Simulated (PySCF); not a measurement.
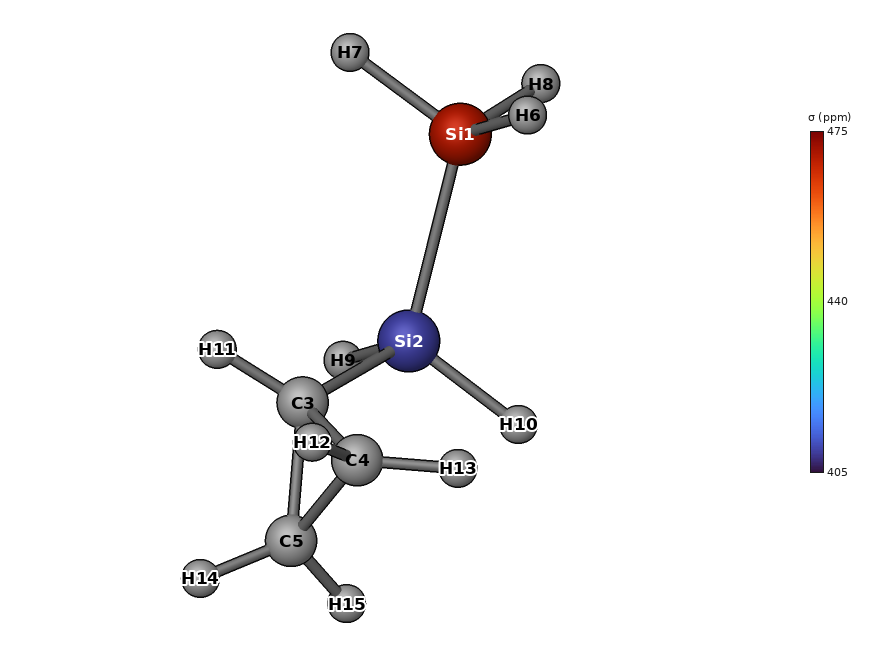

Atoms are coloured by their isotropic NMR shieldings (Si only, the others grey). The computed structure is the end point of a GFN2-xTB optimisation. No frequency run is at hand to confirm it as a minimum. Method: GIAO PBE0/pcSseg-1 NMR shielding, non-relativistic, gas phase (PySCF 2.14.0).

List the isotropic NMR shieldings of the Si atoms.

```csv
atom,σ (ppm)
Si1,470.2
Si2,409.6
```

The geometry is semi-empirical. Around Si such bond lengths and angles can be off by a tenth of an ångström or more and by several degrees, and values that hang on the shape move with them.

The PBE0/pcSseg-1 NMR shielding run behind this (15 atoms in its input) took 14 s on one thread (processor not recorded).
